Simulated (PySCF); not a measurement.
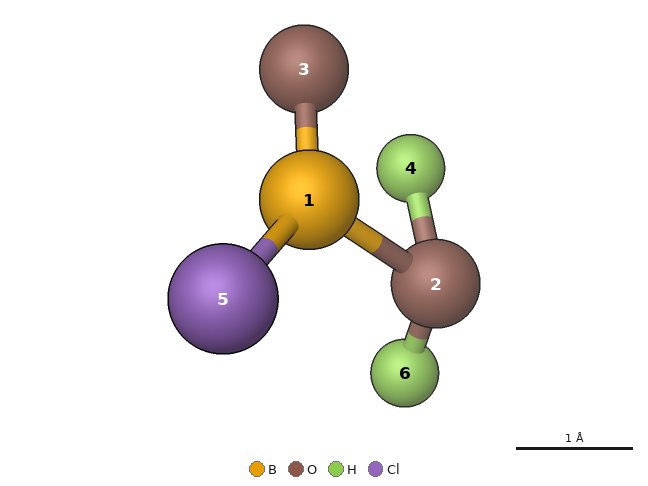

The view is orthographic, and the bar gives the scale. The geometry was computed by a saddle-point search with PBE0-D4/def2-TZVP.

Write Cartesian coordinates in Å in the frame of the picture: x to the right, y up, z towards the viewer, origin at the mean of the atomic positions.

```xyz
6
BClH2O2
B   -0.34   0.28   0.45
O    0.76  -0.45  -0.37
O   -0.38   1.42  -0.13
H    0.55   0.55  -0.83
Cl  -1.09  -0.58   1.76
H    0.49  -1.23  -0.88
```

Run time: the run behind this (6 atoms in its input) took 30 s on 4 threads of Arm Neoverse V1. The host was shared, so the time is rough.
